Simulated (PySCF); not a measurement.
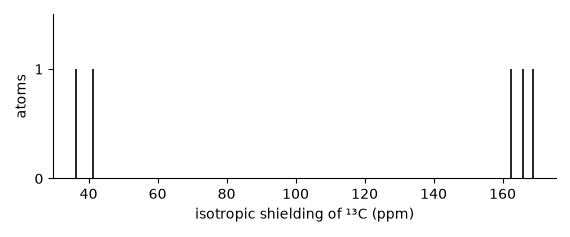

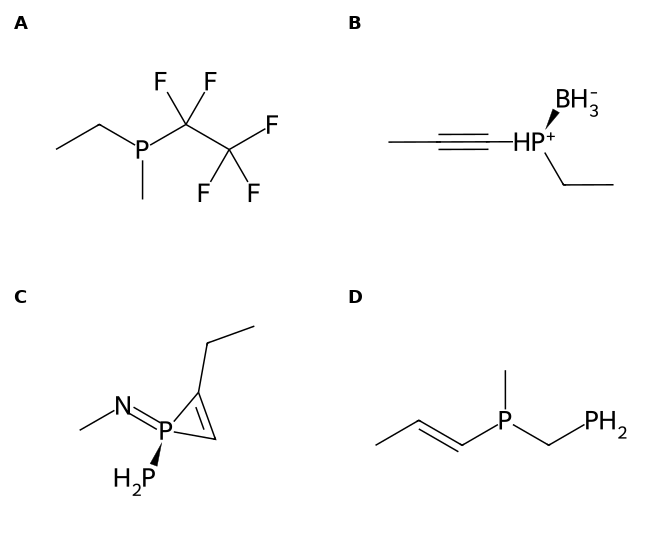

The sticks are computed shieldings of one of the molecules, for one fixed geometry (GFN2-xTB) with near-equal lines merged to their mean. Low shielding means a high chemical shift. Method: GIAO PBE0/pcSseg-1 NMR shielding, non-relativistic, gas phase (PySCF 2.14.0).

**Which molecule gives this pattern?**

D, `C/C=C/P(C)CP`. Its 5 C atoms give lines at 36.4, 41.2, 162.3, 165.8, 168.8 ppm.

The geometry is semi-empirical. Around B, P such bond lengths and angles can be off by a tenth of an ångström or more and by several degrees, and values that hang on the shape move with them.

Run times: 4 timed runs behind this (PBE0/pcSseg-1 NMR shielding; inputs of 19 atoms) took 78 s to 1.9 min of wall time each, on one thread (processor not recorded).
